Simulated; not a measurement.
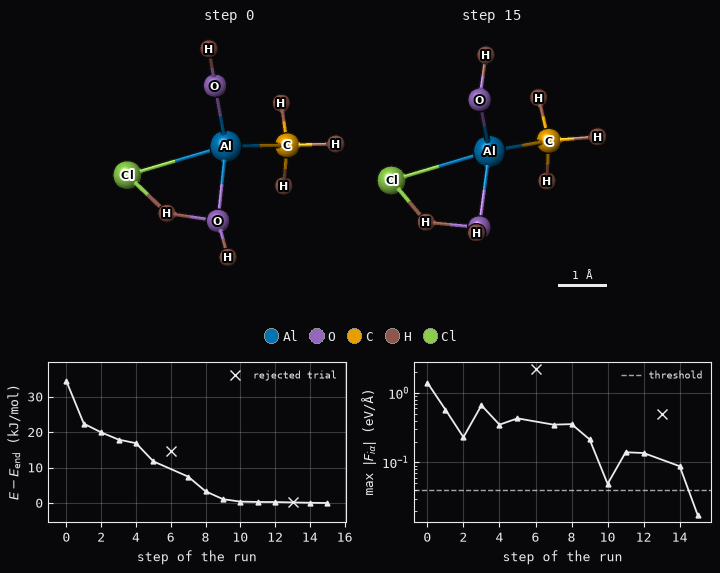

First and last geometry of a constrained relaxation of CH$_{6}$AlClO$_{2}$, with the history of the run. The picture is a ball-and-stick view, seen from a free direction.

The reaction that was planned forms Al1–Cl6, O2–H5 and breaks Al1–O2, H5–Cl6 (atoms numbered from 1 in input order).

These are results of RKS PBE0-D4/def2-SVP, not measurements. Set-up: held fixed: the distance between atoms 1 (Al) and 6 (Cl), the distance between atoms 2 (O) and 5 (H), the distance between atoms 1 (Al) and 2 (O), the distance between atoms 5 (H) and 6 (Cl), counting from 1; force threshold 0.04 eV/Å; at most 150 steps.

> Did the run converge, and what did it change?

It converged. The energy falls by 34.4 kJ/mol in 13 accepted moves (15 points after the start). The largest force component left free by the constraints goes from 1.4 to 0.017 eV/Å. The line search rejected the trial steps at points 6, 13 of the run, counted from 0. The largest move after the best rigid fit is that of an H atom, 0.67 Å. Largest moves by element: H 0.67 Å, O 0.40 Å, Cl 0.14 Å, Al 0.12 Å, C 0.09 Å. Near-neighbour distances that change, for instance: Al–O 1.645 → 1.715 Å, Al–C 1.986 → 1.940 Å, H–O 0.944 → 0.957 Å, C–H 1.091 → 1.103 Å. Bond angles that change, for instance: Al–O–H 175.1° → 126.1°, Al–O–H 160.2° → 120.3°, H–O–H 124.8° → 114.7°.

Cost: the PBE0-D4/def2-SVP run behind this (11 atoms in its input) needed 16 s (wall time) on 8 threads of Arm Neoverse V2. The command was `dft run in.yaml --threads 8 --pin off --events-out ev --progress --plain --max-ram 19148MiB`. The host was shared, and the program was a development build.
